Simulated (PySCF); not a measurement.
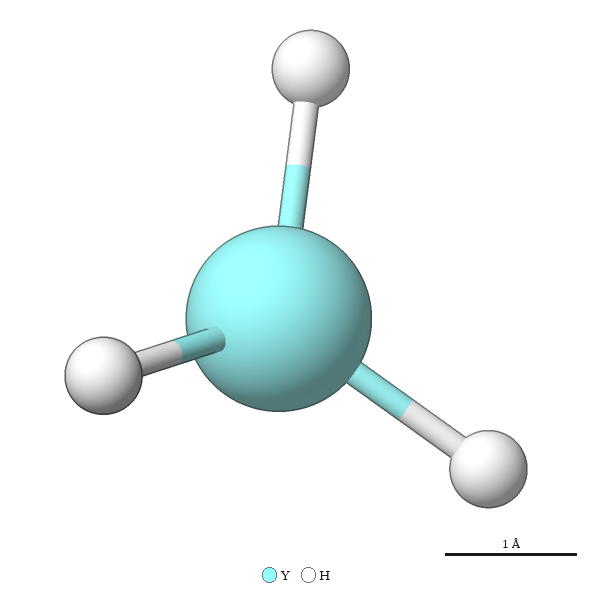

Every bond is drawn as one stick, whatever its order.

Charge 0, singlet. The geometry was computed by an optimisation with PBE0/x2c-TZVP (spin-free X2C).

Count the atoms of each element.

YH₃, 4 atoms: 1 yttrium and 3 hydrogen.

How many bonds of each kind are drawn?

3 Y–H. Sticks follow a distance rule.

What is the point group of this geometry?

C3v.

How many atoms are distinct by symmetry?

2: 1 Y, 3 H.

More results for the same structure follow; atom numbers are the same in all pictures, views and colours differ.

**Vibrations**

Harmonic vibrations computed with RKS-based PBE0, Y x2c-TZVPall, H x2c-TZVPall; spin-free X2C-1e, Gaussian nucleus; density fitting (PySCF 2.14.0) at a stationary point of the same level.

List the wavenumbers.

6 modes: 197, 568, 568, 1451, 1451, 1523 cm⁻¹.

**Thermal motion**

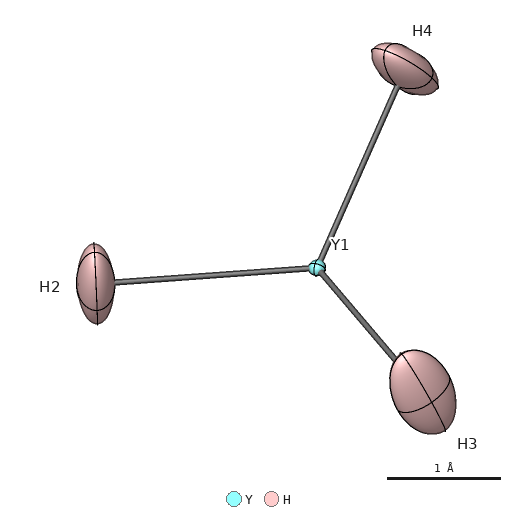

Displacement ellipsoids at the 50 % level, from the internal vibrations of the free molecule (harmonic, no overall translation or rotation; no half-axis is drawn under 0.075 Å). Vibrations computed with RKS-based PBE0, Y x2c-TZVPall, H x2c-TZVPall; spin-free X2C-1e, Gaussian nucleus; density fitting (PySCF 2.14.0). Temperature: 600 K.

Give the displacement parameters, one line for each set of equivalent atoms.

```tsv
atom	U_eq (Å²)	rms amplitudes (Å)
Y1	0.00005	0.003, 0.003, 0.011
H2, H3, H4	0.0544	0.110, 0.178, 0.346
```

**Charges**

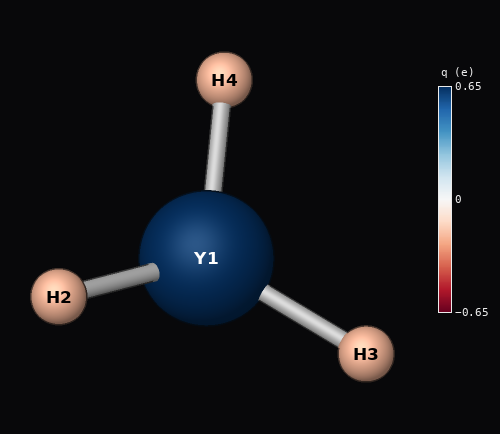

Atoms are coloured by their Mulliken charges. Level of theory: RKS-based PBE0, Y x2c-TZVPall, H x2c-TZVPall; spin-free X2C-1e, Gaussian nucleus; density fitting (PySCF 2.14.0).

List the Mulliken charges.

```
atom  value (e)
  Y1       0.65
  H2      −0.22
  H3      −0.22
  H4      −0.22
```

Mulliken values depend strongly on the basis set and can even reverse the polarity of a bond. The search tried a few shapes and spins; others may lie lower.

Timing: the PySCF run behind this (4 atoms in its input) took 11 s (wall time) on 4 threads (processor not recorded).
